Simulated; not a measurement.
## Molecular dynamics, with input and output: GeH$_{5}$Cl (part 1 of 4)

- system: GeH$_{5}$Cl
- method: RKS PBE0/def2-SVP

It belongs to a series of runs on one base structure; here: dynamics from the highest image of the converged band. Figures and captions count atoms from 1; the log counts them from 0 in places.

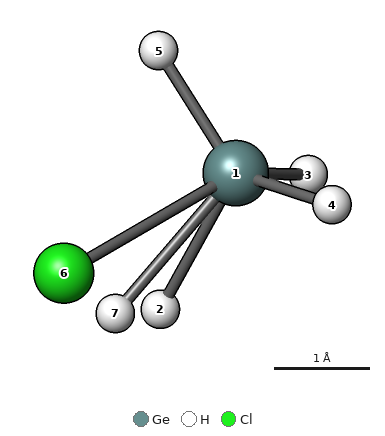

*The structure as given in the input (ball-and-stick view, seen at a tilt; atoms are numbered from 1 in the order of the input). Sticks mark near contacts.*

Bond lengths as drawn: Cl–Ge 2.60 Å and Ge–H 1.53 to 1.95 Å.

## The input
```yaml
crystal:
  periodic: [false, false, false]
  atoms:
    - { symbol: Ge, position_ang: [-0.197986, -2.0e-06, -0.08994] }
    - { symbol: H, position_ang: [0.043247, 1.6e-05, 1.735423] }
    - { symbol: H, position_ang: [1.357153, 1.4e-05, 0.010098] }
    - { symbol: H, position_ang: [-0.612329, 1.328, -0.717358] }
    - { symbol: H, position_ang: [-0.612304, -1.328022, -0.717336] }
    - { symbol: Cl, position_ang: [-2.492215, -1.3e-05, 1.122909] }
    - { symbol: H, position_ang: [-0.855666, 7.0e-06, 1.744605] }
basis:
  gaussian: { orbitals: def2-SVP }
hamiltonian:
  xc: pbe0
md:
  timestep: 0.5
  n_steps: 200
  ensemble: nve
  temperature: 100.0
  initial_velocities: maxwell_boltzmann
  seed: 10428
```

Run on 1 thread of Arm Neoverse V1, 24 GiB of memory available, shared host.

Run as:
```bash
dft run input.yaml --threads 1 --pin off --max-ram 2048MiB --backend cpu --events-out ev --progress --plain --runs-dir out
```

## Output
```
Engine: dft, aarch64-unknown-linux-gnu
Functional definition: PBE0
  parameter a = 0.25
  parameter kappa = 0.804
  parameter beta = 0.06672455060314922
  exchange = (1 - a)*pbe_x(kappa = kappa, mu = beta*pi^2/3) + a*exact_x
  correlation = pbe_c(beta = beta)
789 factors; integrals over basis functions are off by at most 4.0e-4 eV
mean field evaluation 1: about -69097.0624 eV, gradient 2.0e1 eV
mean field evaluation 2: about -69096.6321 eV, gradient 2.4e1 eV
mean field evaluation 4: about -69097.7442 eV, gradient 7.5e-1 eV
mean field evaluation 8: about -69097.7472 eV, gradient 4.4e-3 eV
mean field -69097.74719125 eV, -2539.2953731434 hartree, gradient 2.7e-5 eV, S^2 0.000000; 0 other end points of the search recorded, 0 dependent functions left out
the calculation of the forces begins
reference -69097.74721393 eV, -2539.2953739765 hartree; 27, 27 occupied and 48, 48 virtual orbitals, 789 factors
md step     0: t =     0.00 fs  T =   100.0 K  F+E_penalty+E_count = -69097.74719125 eV  E_kin = 0.064630 eV  conserved = -69097.68256125 eV  (24 SCF iters)
these checks for a lower state are left out or cut short: starts, cluster_reference, orbital_swaps, neighbouring_geometries, increment
789 factors; integrals over basis functions are off by at most 4.0e-4 eV
mean field evaluation 16: about -69097.7443 eV, gradient 2.2e-3 eV
mean field -69097.74616370 eV, -2539.2953353814 hartree, gradient 7.7e-5 eV, S^2 0.000000; 0 other end points of the search recorded, 0 dependent functions left out
the calculation of the forces begins
reference -69097.74618634 eV, -2539.2953362135 hartree; 27, 27 occupied and 48, 48 virtual orbitals, 789 factors
md step     1: t =     0.50 fs  T =    98.4 K  F+E_penalty+E_count = -69097.74616370 eV  E_kin = 0.063604 eV  conserved = -69097.68255988 eV  (24 SCF iters)
[... from here on the SCF iterations and repeated set-up lines of each step are left out, up to the last step ...]
md step     2: t =     1.00 fs  T =    93.5 K  F+E_penalty+E_count = -69097.74297683 eV  E_kin = 0.060448 eV  conserved = -69097.68252860 eV  (24 SCF iters)
md step     3: t =     1.50 fs  T =    86.2 K  F+E_penalty+E_count = -69097.73817109 eV  E_kin = 0.055701 eV  conserved = -69097.68247027 eV  (24 SCF iters)
md step     4: t =     2.00 fs  T =    77.8 K  F+E_penalty+E_count = -69097.73269554 eV  E_kin = 0.050298 eV  conserved = -69097.68239722 eV  (23 SCF iters)
md step     5: t =     2.50 fs  T =    70.2 K  F+E_penalty+E_count = -69097.72771229 eV  E_kin = 0.045383 eV  conserved = -69097.68232879 eV  (22 SCF iters)
md step     6: t =     3.00 fs  T =    65.0 K  F+E_penalty+E_count = -69097.72429716 eV  E_kin = 0.042012 eV  conserved = -69097.68228511 eV  (23 SCF iters)
md step     7: t =     3.50 fs  T =    63.2 K  F+E_penalty+E_count = -69097.72313365 eV  E_kin = 0.040855 eV  conserved = -69097.68227848 eV  (22 SCF iters)
md step     8: t =     4.00 fs  T =    65.0 K  F+E_penalty+E_count = -69097.72432935 eV  E_kin = 0.042022 eV  conserved = -69097.68230712 eV  (22 SCF iters)
md step     9: t =     4.50 fs  T =    69.8 K  F+E_penalty+E_count = -69097.72744336 eV  E_kin = 0.045087 eV  conserved = -69097.68235639 eV  (22 SCF iters)
md step    10: t =     5.00 fs  T =    76.3 K  F+E_penalty+E_count = -69097.73170893 eV  E_kin = 0.049304 eV  conserved = -69097.68240543 eV  (22 SCF iters)
md step    11: t =     5.50 fs  T =    83.4 K  F+E_penalty+E_count = -69097.73634814 eV  E_kin = 0.053910 eV  conserved = -69097.68243784 eV  (22 SCF iters)
md step    12: t =     6.00 fs  T =    90.4 K  F+E_penalty+E_count = -69097.74084168 eV  E_kin = 0.058398 eV  conserved = -69097.68244400 eV  (22 SCF iters)
md step    13: t =     6.50 fs  T =    96.9 K  F+E_penalty+E_count = -69097.74508060 eV  E_kin = 0.062657 eV  conserved = -69097.68242313 eV  (23 SCF iters)
md step    14: t =     7.00 fs  T =   103.7 K  F+E_penalty+E_count = -69097.74938156 eV  E_kin = 0.067000 eV  conserved = -69097.68238134 eV  (23 SCF iters)
md step    15: t =     7.50 fs  T =   111.5 K  F+E_penalty+E_count = -69097.75439863 eV  E_kin = 0.072071 eV  conserved = -69097.68232778 eV  (23 SCF iters)
md step    16: t =     8.00 fs  T =   121.8 K  F+E_penalty+E_count = -69097.76097782 eV  E_kin = 0.078704 eV  conserved = -69097.68227337 eV  (22 SCF iters)
md step    17: t =     8.50 fs  T =   135.8 K  F+E_penalty+E_count = -69097.76998242 eV  E_kin = 0.087752 eV  conserved = -69097.68223008 eV  (22 SCF iters)
md step    18: t =     9.00 fs  T =   154.6 K  F+E_penalty+E_count = -69097.78210349 eV  E_kin = 0.099893 eV  conserved = -69097.68221073 eV  (22 SCF iters)
md step    19: t =     9.50 fs  T =   178.6 K  F+E_penalty+E_count = -69097.79766488 eV  E_kin = 0.115437 eV  conserved = -69097.68222758 eV  (24 SCF iters)
md step    20: t =    10.00 fs  T =   207.6 K  F+E_penalty+E_count = -69097.81645107 eV  E_kin = 0.134163 eV  conserved = -69097.68228764 eV  (24 SCF iters)
md step    21: t =    10.50 fs  T =   240.2 K  F+E_penalty+E_count = -69097.83762820 eV  E_kin = 0.155244 eV  conserved = -69097.68238452 eV  (23 SCF iters)
md step    22: t =    11.00 fs  T =   274.5 K  F+E_penalty+E_count = -69097.85987846 eV  E_kin = 0.177389 eV  conserved = -69097.68248937 eV  (24 SCF iters)
md step    23: t =    11.50 fs  T =   308.4 K  F+E_penalty+E_count = -69097.88187207 eV  E_kin = 0.199323 eV  conserved = -69097.68254899 eV  (24 SCF iters)
md step    24: t =    12.00 fs  T =   341.3 K  F+E_penalty+E_count = -69097.90306874 eV  E_kin = 0.220562 eV  conserved = -69097.68250683 eV  (26 SCF iters)
md step    25: t =    12.50 fs  T =   374.7 K  F+E_penalty+E_count = -69097.92450011 eV  E_kin = 0.242148 eV  conserved = -69097.68235195 eV  (26 SCF iters)
md step    26: t =    13.00 fs  T =   412.6 K  F+E_penalty+E_count = -69097.94881583 eV  E_kin = 0.266653 eV  conserved = -69097.68216328 eV  (26 SCF iters)
md step    27: t =    13.50 fs  T =   459.4 K  F+E_penalty+E_count = -69097.97901607 eV  E_kin = 0.296933 eV  conserved = -69097.68208265 eV  (28 SCF iters)
md step    28: t =    14.00 fs  T =   517.0 K  F+E_penalty+E_count = -69098.01634853 eV  E_kin = 0.334148 eV  conserved = -69097.68220012 eV  (28 SCF iters)
md step    29: t =    14.50 fs  T =   582.7 K  F+E_penalty+E_count = -69098.05903196 eV  E_kin = 0.376573 eV  conserved = -69097.68245931 eV  (28 SCF iters)
md step    30: t =    15.00 fs  T =   650.5 K  F+E_penalty+E_count = -69098.10312379 eV  E_kin = 0.420426 eV  conserved = -69097.68269824 eV  (28 SCF iters)
md step    31: t =    15.50 fs  T =   715.1 K  F+E_penalty+E_count = -69098.14493440 eV  E_kin = 0.462152 eV  conserved = -69097.68278289 eV  (28 SCF iters)
md step    32: t =    16.00 fs  T =   774.2 K  F+E_penalty+E_count = -69098.18308128 eV  E_kin = 0.500391 eV  conserved = -69097.68268979 eV  (28 SCF iters)
md step    33: t =    16.50 fs  T =   830.0 K  F+E_penalty+E_count = -69098.21892170 eV  E_kin = 0.536432 eV  conserved = -69097.68248978 eV  (28 SCF iters)
md step    34: t =    17.00 fs  T =   886.9 K  F+E_penalty+E_count = -69098.25552122 eV  E_kin = 0.573234 eV  conserved = -69097.68228731 eV  (28 SCF iters)
md step    35: t =    17.50 fs  T =   949.8 K  F+E_penalty+E_count = -69098.29603465 eV  E_kin = 0.613861 eV  conserved = -69097.68217356 eV  (28 SCF iters)
md step    36: t =    18.00 fs  T =  1021.3 K  F+E_penalty+E_count = -69098.34225654 eV  E_kin = 0.660054 eV  conserved = -69097.68220283 eV  (28 SCF iters)
md step    37: t =    18.50 fs  T =  1100.7 K  F+E_penalty+E_count = -69098.39376458 eV  E_kin = 0.711386 eV  conserved = -69097.68237826 eV  (28 SCF iters)
md step    38: t =    19.00 fs  T =  1184.1 K  F+E_penalty+E_count = -69098.44790807 eV  E_kin = 0.765270 eV  conserved = -69097.68263811 eV  (24 SCF iters)
md step    39: t =    19.50 fs  T =  1265.6 K  F+E_penalty+E_count = -69098.50084030 eV  E_kin = 0.817987 eV  conserved = -69097.68285298 eV  (28 SCF iters)
md step    40: t =    20.00 fs  T =  1341.0 K  F+E_penalty+E_count = -69098.54955363 eV  E_kin = 0.866683 eV  conserved = -69097.68287031 eV  (28 SCF iters)
md step    41: t =    20.50 fs  T =  1410.3 K  F+E_penalty+E_count = -69098.59413217 eV  E_kin = 0.911500 eV  conserved = -69097.68263171 eV  (28 SCF iters)
md step    42: t =    21.00 fs  T =  1479.4 K  F+E_penalty+E_count = -69098.63845392 eV  E_kin = 0.956167 eV  conserved = -69097.68228724 eV  (28 SCF iters)
md step    43: t =    21.50 fs  T =  1556.0 K  F+E_penalty+E_count = -69098.68779458 eV  E_kin = 1.005661 eV  conserved = -69097.68213326 eV  (28 SCF iters)
md step    44: t =    22.00 fs  T =  1643.4 K  F+E_penalty+E_count = -69098.74444807 eV  E_kin = 1.062115 eV  conserved = -69097.68233345 eV  (28 SCF iters)
md step    45: t =    22.50 fs  T =  1737.0 K  F+E_penalty+E_count = -69098.80538034 eV  E_kin = 1.122647 eV  conserved = -69097.68273326 eV  (28 SCF iters)
md step    46: t =    23.00 fs  T =  1828.0 K  F+E_penalty+E_count = -69098.86448409 eV  E_kin = 1.181459 eV  conserved = -69097.68302495 eV  (28 SCF iters)
md step    47: t =    23.50 fs  T =  1909.5 K  F+E_penalty+E_count = -69098.91713538 eV  E_kin = 1.234098 eV  conserved = -69097.68303773 eV  (28 SCF iters)
md step    48: t =    24.00 fs  T =  1980.6 K  F+E_penalty+E_count = -69098.96289842 eV  E_kin = 1.280079 eV  conserved = -69097.68281953 eV  (28 SCF iters)
md step    49: t =    24.50 fs  T =  2046.2 K  F+E_penalty+E_count = -69099.00496086 eV  E_kin = 1.322429 eV  conserved = -69097.68253222 eV  (28 SCF iters)
md step    50: t =    25.00 fs  T =  2112.6 K  F+E_penalty+E_count = -69099.04771331 eV  E_kin = 1.365385 eV  conserved = -69097.68232838 eV  (28 SCF iters)
md step    51: t =    25.50 fs  T =  2184.8 K  F+E_penalty+E_count = -69099.09432912 eV  E_kin = 1.412032 eV  conserved = -69097.68229687 eV  (28 SCF iters)
md step    52: t =    26.00 fs  T =  2263.4 K  F+E_penalty+E_count = -69099.14530641 eV  E_kin = 1.462854 eV  conserved = -69097.68245196 eV  (28 SCF iters)
md step    53: t =    26.50 fs  T =  2344.9 K  F+E_penalty+E_count = -69099.19823856 eV  E_kin = 1.515508 eV  conserved = -69097.68273037 eV  (28 SCF iters)
md step    54: t =    27.00 fs  T =  2422.8 K  F+E_penalty+E_count = -69099.24886564 eV  E_kin = 1.565870 eV  conserved = -69097.68299533 eV  (28 SCF iters)
md step    55: t =    27.50 fs  T =  2491.4 K  F+E_penalty+E_count = -69099.29327339 eV  E_kin = 1.610200 eV  conserved = -69097.68307308 eV  (28 SCF iters)
md step    56: t =    28.00 fs  T =  2549.3 K  F+E_penalty+E_count = -69099.33050530 eV  E_kin = 1.647633 eV  conserved = -69097.68287193 eV  (24 SCF iters)
md step    57: t =    28.50 fs  T =  2601.4 K  F+E_penalty+E_count = -69099.36382281 eV  E_kin = 1.681316 eV  conserved = -69097.68250651 eV  (25 SCF iters)
md step    58: t =    29.00 fs  T =  2655.9 K  F+E_penalty+E_count = -69099.39881081 eV  E_kin = 1.716532 eV  conserved = -69097.68227927 eV  (25 SCF iters)
md step    59: t =    29.50 fs  T =  2717.7 K  F+E_penalty+E_count = -69099.43886904 eV  E_kin = 1.756458 eV  conserved = -69097.68241143 eV  (25 SCF iters)
md step    60: t =    30.00 fs  T =  2783.9 K  F+E_penalty+E_count = -69099.48202343 eV  E_kin = 1.799226 eV  conserved = -69097.68279783 eV  (24 SCF iters)
md step    61: t =    30.50 fs  T =  2845.9 K  F+E_penalty+E_count = -69099.52244061 eV  E_kin = 1.839316 eV  conserved = -69097.68312423 eV  (24 SCF iters)
md step    62: t =    31.00 fs  T =  2896.3 K  F+E_penalty+E_count = -69099.55504499 eV  E_kin = 1.871867 eV  conserved = -69097.68317753 eV  (24 SCF iters)
md step    63: t =    31.50 fs  T =  2933.4 K  F+E_penalty+E_count = -69099.57882370 eV  E_kin = 1.895848 eV  conserved = -69097.68297557 eV  (24 SCF iters)
md step    64: t =    32.00 fs  T =  2961.6 K  F+E_penalty+E_count = -69099.59673032 eV  E_kin = 1.914053 eV  conserved = -69097.68267687 eV  (25 SCF iters)
md step    65: t =    32.50 fs  T =  2987.6 K  F+E_penalty+E_count = -69099.61334901 eV  E_kin = 1.930905 eV  conserved = -69097.68244390 eV  (24 SCF iters)
md step    66: t =    33.00 fs  T =  3017.1 K  F+E_penalty+E_count = -69099.63233013 eV  E_kin = 1.949952 eV  conserved = -69097.68237795 eV  (24 SCF iters)
md step    67: t =    33.50 fs  T =  3051.6 K  F+E_penalty+E_count = -69099.65473469 eV  E_kin = 1.972230 eV  conserved = -69097.68250444 eV  (24 SCF iters)
md step    68: t =    34.00 fs  T =  3088.1 K  F+E_penalty+E_count = -69099.67861581 eV  E_kin = 1.995845 eV  conserved = -69097.68277117 eV  (24 SCF iters)
md step    69: t =    34.50 fs  T =  3120.6 K  F+E_penalty+E_count = -69099.69989789 eV  E_kin = 2.016851 eV  conserved = -69097.68304695 eV  (27 SCF iters)
md step    70: t =    35.00 fs  T =  3143.0 K  F+E_penalty+E_count = -69099.71448124 eV  E_kin = 2.031324 eV  conserved = -69097.68315710 eV  (28 SCF iters)
md step    71: t =    35.50 fs  T =  3153.2 K  F+E_penalty+E_count = -69099.72091527 eV  E_kin = 2.037928 eV  conserved = -69097.68298711 eV  (28 SCF iters)
md step    72: t =    36.00 fs  T =  3155.5 K  F+E_penalty+E_count = -69099.72200615 eV  E_kin = 2.039387 eV  conserved = -69097.68261878 eV  (27 SCF iters)
md step    73: t =    36.50 fs  T =  3158.1 K  F+E_penalty+E_count = -69099.72341855 eV  E_kin = 2.041080 eV  conserved = -69097.68233901 eV  (27 SCF iters)
md step    74: t =    37.00 fs  T =  3167.2 K  F+E_penalty+E_count = -69099.72934624 eV  E_kin = 2.046939 eV  conserved = -69097.68240712 eV  (27 SCF iters)
md step    75: t =    37.50 fs  T =  3181.2 K  F+E_penalty+E_count = -69099.73877536 eV  E_kin = 2.056007 eV  conserved = -69097.68276877 eV  (23 SCF iters)
md step    76: t =    38.00 fs  T =  3192.2 K  F+E_penalty+E_count = -69099.74622784 eV  E_kin = 2.063102 eV  conserved = -69097.68312600 eV  (27 SCF iters)
md step    77: t =    38.50 fs  T =  3191.9 K  F+E_penalty+E_count = -69099.74617469 eV  E_kin = 2.062946 eV  conserved = -69097.68322835 eV  (27 SCF iters)
md step    78: t =    39.00 fs  T =  3177.7 K  F+E_penalty+E_count = -69099.73683384 eV  E_kin = 2.053775 eV  conserved = -69097.68305849 eV  (27 SCF iters)
md step    79: t =    39.50 fs  T =  3153.1 K  F+E_penalty+E_count = -69099.72062367 eV  E_kin = 2.037863 eV  conserved = -69097.68276106 eV  (27 SCF iters)
md step    80: t =    40.00 fs  T =  3124.8 K  F+E_penalty+E_count = -69099.70206248 eV  E_kin = 2.019558 eV  conserved = -69097.68250445 eV  (27 SCF iters)
md step    81: t =    40.50 fs  T =  3098.8 K  F+E_penalty+E_count = -69099.68513534 eV  E_kin = 2.002735 eV  conserved = -69097.68239998 eV  (27 SCF iters)
md step    82: t =    41.00 fs  T =  3077.5 K  F+E_penalty+E_count = -69099.67146142 eV  E_kin = 1.988973 eV  conserved = -69097.68248852 eV  (27 SCF iters)
md step    83: t =    41.50 fs  T =  3058.9 K  F+E_penalty+E_count = -69099.65967527 eV  E_kin = 1.976947 eV  conserved = -69097.68272846 eV  (28 SCF iters)
md step    84: t =    42.00 fs  T =  3037.5 K  F+E_penalty+E_count = -69099.64612030 eV  E_kin = 1.963122 eV  conserved = -69097.68299823 eV  (27 SCF iters)
md step    85: t =    42.50 fs  T =  3007.3 K  F+E_penalty+E_count = -69099.62677828 eV  E_kin = 1.943649 eV  conserved = -69097.68312916 eV  (27 SCF iters)
md step    86: t =    43.00 fs  T =  2966.0 K  F+E_penalty+E_count = -69099.59990346 eV  E_kin = 1.916916 eV  conserved = -69097.68298780 eV  (27 SCF iters)
md step    87: t =    43.50 fs  T =  2917.1 K  F+E_penalty+E_count = -69099.56793040 eV  E_kin = 1.885311 eV  conserved = -69097.68261905 eV  (26 SCF iters)
md step    88: t =    44.00 fs  T =  2869.1 K  F+E_penalty+E_count = -69099.53660200 eV  E_kin = 1.854309 eV  conserved = -69097.68229290 eV  (26 SCF iters)
md step    89: t =    44.50 fs  T =  2829.3 K  F+E_penalty+E_count = -69099.51087860 eV  E_kin = 1.828585 eV  conserved = -69097.68229350 eV  (26 SCF iters)
md step    90: t =    45.00 fs  T =  2797.7 K  F+E_penalty+E_count = -69099.49079545 eV  E_kin = 1.808175 eV  conserved = -69097.68262037 eV  (26 SCF iters)
md step    91: t =    45.50 fs  T =  2767.3 K  F+E_penalty+E_count = -69099.47147374 eV  E_kin = 1.788486 eV  conserved = -69097.68298759 eV  (26 SCF iters)
md step    92: t =    46.00 fs  T =  2729.6 K  F+E_penalty+E_count = -69099.44729359 eV  E_kin = 1.764171 eV  conserved = -69097.68312236 eV  (26 SCF iters)
md step    93: t =    46.50 fs  T =  2681.5 K  F+E_penalty+E_count = -69099.41603178 eV  E_kin = 1.733056 eV  conserved = -69097.68297529 eV  (23 SCF iters)
md step    94: t =    47.00 fs  T =  2625.9 K  F+E_penalty+E_count = -69099.37978682 eV  E_kin = 1.697108 eV  conserved = -69097.68267842 eV  (27 SCF iters)
md step    95: t =    47.50 fs  T =  2569.5 K  F+E_penalty+E_count = -69099.34308472 eV  E_kin = 1.660680 eV  conserved = -69097.68240512 eV  (26 SCF iters)
md step    96: t =    48.00 fs  T =  2518.8 K  F+E_penalty+E_count = -69099.31019463 eV  E_kin = 1.627916 eV  conserved = -69097.68227853 eV  (26 SCF iters)
md step    97: t =    48.50 fs  T =  2476.9 K  F+E_penalty+E_count = -69099.28313572 eV  E_kin = 1.600790 eV  conserved = -69097.68234538 eV  (26 SCF iters)
md step    98: t =    49.00 fs  T =  2442.1 K  F+E_penalty+E_count = -69099.26090807 eV  E_kin = 1.578336 eV  conserved = -69097.68257242 eV  (26 SCF iters)
md step    99: t =    49.50 fs  T =  2409.4 K  F+E_penalty+E_count = -69099.24004407 eV  E_kin = 1.557196 eV  conserved = -69097.68284811 eV  (26 SCF iters)
md step   100: t =    50.00 fs  T =  2372.6 K  F+E_penalty+E_count = -69099.21642702 eV  E_kin = 1.533425 eV  conserved = -69097.68300244 eV  (26 SCF iters)
md step   101: t =    50.50 fs  T =  2328.7 K  F+E_penalty+E_count = -69099.18793768 eV  E_kin = 1.505049 eV  conserved = -69097.68288887 eV  (26 SCF iters)
md step   102: t =    51.00 fs  T =  2280.8 K  F+E_penalty+E_count = -69099.15657947 eV  E_kin = 1.474054 eV  conserved = -69097.68252535 eV  (26 SCF iters)
md step   103: t =    51.50 fs  T =  2237.1 K  F+E_penalty+E_count = -69099.12802140 eV  E_kin = 1.445861 eV  conserved = -69097.68216054 eV  (26 SCF iters)
md step   104: t =    52.00 fs  T =  2205.9 K  F+E_penalty+E_count = -69099.10779060 eV  E_kin = 1.425693 eV  conserved = -69097.68209806 eV  (26 SCF iters)
md step   105: t =    52.50 fs  T =  2188.6 K  F+E_penalty+E_count = -69099.09685210 eV  E_kin = 1.414471 eV  conserved = -69097.68238085 eV  (26 SCF iters)
md step   106: t =    53.00 fs  T =  2178.9 K  F+E_penalty+E_count = -69099.09097388 eV  E_kin = 1.408228 eV  conserved = -69097.68274617 eV  (26 SCF iters)
```

Cost: the PBE0/def2-SVP dynamics run behind this (7 atoms in its input) took 7.5 min of wall time on one thread of Arm Neoverse V1. The machine was shared with other jobs. The program was a development build.
